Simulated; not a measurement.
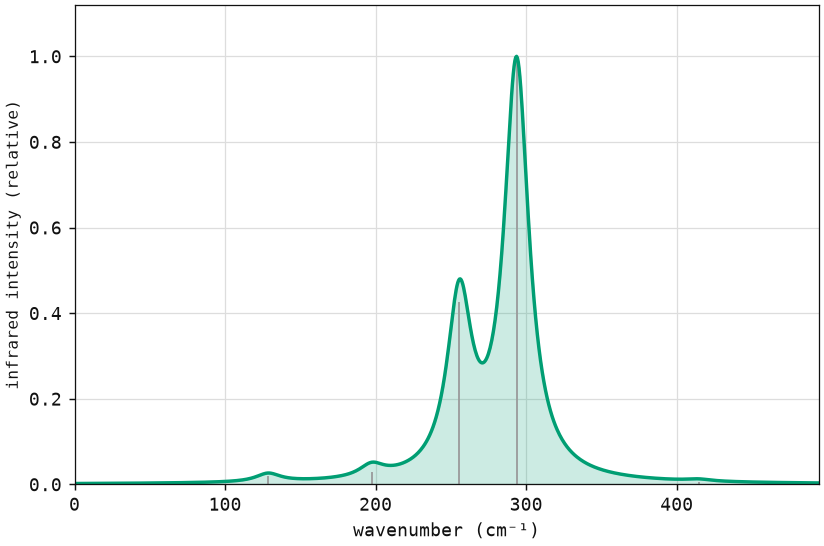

How it was computed, with an electronic-structure code: perturbation theory at the zone centre of a relaxed insulator, optical modes (intensities summed over a level), dielectric tensors and Born charges, a negative frequency is imaginary, spin-unpolarised plane waves. Level: PBEsol.

- periodic directions: 3
- potentials: PAW
- wave cutoff: 420 eV
- k mesh: 6×6×6

Starting cell:
```
CELL_PARAMETERS angstrom
1.76270 1.01770 6.08638
-1.76270 1.01770 6.08638
0.00000 -2.03539 6.08638
ATOMIC_POSITIONS crystal
Sn 0.00000 0.00000 0.00000
O 0.12418 0.12418 0.12418
O 0.37576 0.37576 0.37576
Zr 0.50000 0.50000 0.50000
O 0.62424 0.62424 0.62424
O 0.87582 0.87582 0.87582
```

Caption: Infrared spectrum of the zone-centre phonons for ZrSnO₄, space group R-3m (No. 166) (cell built by us, not taken from a database). Lines are broadened by Lorentzians of 20 cm⁻¹ full width; the spectrum is scaled to its strongest line. These are zero-field (TO) frequencies; inactive modes don't show.

The strongest infrared line is at 293.6 cm⁻¹, followed by 255.7 (43 % of it).

Note: field response not settled on the k mesh.

Cost: the PBEsol phonon run behind this took 2 min of wall time on 4 threads of Arm Neoverse V1, with a peak memory of 1.1 GiB. Command: `dft run input.yaml --threads 4 --pin off --max-ram 6451MiB --backend cpu --events-out ev --progress --plain --runs-dir out`. The host was shared with other jobs. The program was a development build.
